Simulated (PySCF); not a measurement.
## NMR shielding calculation of C3H10OSi2

System: C3H10OSi2, SMILES [SiH3]O[SiH]1CCC1.
Method: common gauge origin KT2/IGLO-II NMR shielding, non-relativistic, gas phase (PySCF 2.14.0).

Some settings of this run were made unusual or wrong on purpose. The geometry comes from this level: GFN2-xTB. Figures and captions count atoms from 1; the log counts them from 0 in places.

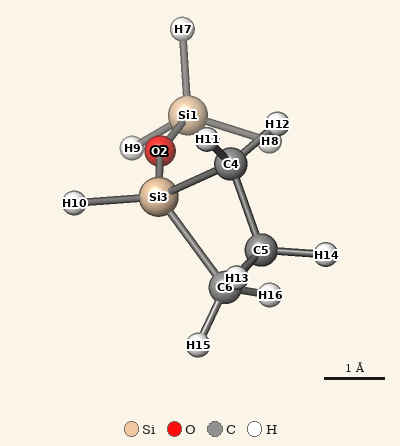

The structure as given in the input (ball-and-stick view, seen at an oblique angle; atoms are numbered from 1 in the order of the input). Bond lengths as drawn: C–C 1.54 Å, C–H 1.09 Å, C–Si 1.91 Å, H–Si 1.46 Å and O–Si 1.62 Å.

### Input file
```
{"job": {"kind": "nmr", "xc": "KT2", "basis": "IGLO-II", "pop": false, "gauge": [2, 0, 0], "scf": {"max_cycle": 75}}, "charge": 0, "multiplicity": 1}
Si     2.964824    -0.130735     0.575067
O      1.598659     0.200486    -0.233060
Si     0.044666     0.284842    -0.678966
C     -1.193665     1.166237     0.474479
C     -2.103492    -0.079918     0.469155
C     -1.139128    -1.114330    -0.148300
H      3.533607     1.164327     0.941834
H      2.637815    -0.932974     1.753572
H      3.798578    -0.871607    -0.368230
H      0.103982     0.673237    -2.084243
H     -1.687565     2.066821     0.118514
H     -0.807301     1.380293     1.469673
H     -2.962645     0.076586    -0.181373
H     -2.471746    -0.356857     1.456032
H     -1.597816    -1.734851    -0.914141
H     -0.726369    -1.782612     0.606058
```

The first line tells a small driver script what to run in PySCF; the rest is the geometry in Å.

Machine: 1 CPU thread, shared host.

Run as:
```bash
OMP_NUM_THREADS=1 python <driver script> task.json out
```

### Output
```
final grid: 122408 points
cycle   1  E = -782.6922397749  dE =  5.537e-01  |g| = 1.062e+00  |ddm| = 3.037e+00
cycle   2  E = -781.8632247698  dE =  8.290e-01  |g| = 2.211e+00  |ddm| = 2.828e+00
cycle   3  E = -782.8941011424  dE = -1.031e+00  |g| = 2.904e-01  |ddm| = 2.426e+00
cycle   4  E = -782.9081209791  dE = -1.402e-02  |g| = 1.665e-01  |ddm| = 3.742e-01
cycle   5  E = -782.9149013257  dE = -6.780e-03  |g| = 2.532e-02  |ddm| = 1.469e-01
cycle   6  E = -782.9150603621  dE = -1.590e-04  |g| = 9.106e-03  |ddm| = 3.495e-02
cycle   7  E = -782.9150788931  dE = -1.853e-05  |g| = 1.609e-03  |ddm| = 9.610e-03
cycle   8  E = -782.9150793556  dE = -4.625e-07  |g| = 6.805e-04  |ddm| = 1.862e-03
cycle   9  E = -782.9150794701  dE = -1.145e-07  |g| = 1.527e-04  |ddm| = 7.268e-04
cycle  10  E = -782.9150794751  dE = -5.052e-09  |g| = 5.597e-05  |ddm| = 1.741e-04
cycle  11  E = -782.9150794759  dE = -7.910e-10  |g| = 1.058e-05  |ddm| = 6.426e-05
converged SCF energy = -782.9150794759

GIAO shielding tensors (ppm)
atom      isotropic    diamagn.    paramagn.     s11        s22        s33       span
  0 Si     425.949     984.396    -558.447    392.083    398.050    487.715     95.631
  1 O      316.808     648.561    -331.753    189.642    355.811    404.972    215.331
  2 Si     378.242    1043.491    -665.249    345.130    366.614    422.982     77.852
  3 C      164.335     355.601    -191.266    123.178    171.607    198.219     75.041
  4 C      165.089     250.737     -85.649    153.297    163.769    178.200     24.903
  5 C      167.710     369.751    -202.041    126.442    175.961    200.729     74.287
  6 H       27.112      49.859     -22.748     13.822     23.610     43.903     30.082
  7 H       29.319      64.212     -34.894     13.577     26.390     47.989     34.413
  8 H       29.892      60.566     -30.674     17.878     27.748     44.049     26.171
  9 H       21.108      40.797     -19.689     -6.611     13.360     56.574     63.185
 10 H       15.385     -85.865     101.250     -1.347      0.695     46.806     48.153
 11 H       36.259     100.477     -64.219     16.361     34.830     57.586     41.226
 12 H        5.784    -186.650     192.435    -14.339    -10.912     42.604     56.943
 13 H       15.827     -99.237     115.064     -4.184      3.713     47.953     52.137
 14 H       18.098     -65.823      83.921      1.847      4.535     47.912     46.065
 15 H       38.545     117.565     -79.020     19.200     38.099     58.335     39.135
```

### What the run reported

- outcome: converged
- total energy: −782.915079 hartree
- HOMO: −6.39 eV
- LUMO: −0.64 eV
- dipole moment: 0.50 D
- isotropic shielding, Si: 378.2 to 425.9 ppm
- isotropic shielding, O: 316.8 ppm
- isotropic shielding, C: 164.3 to 167.7 ppm
- isotropic shielding, H: 5.8 to 38.5 ppm
- wall time: 21 s
- peak memory: 0.69 GiB

### Diagnosis

Some settings of this run were drawn to be unusual or wrong; see gauge = [2, 0, 0]. It converged; results that depend on the unusual settings are not reference values.

Hardware used: one thread of Arm Neoverse V1. The machine was shared with other jobs.
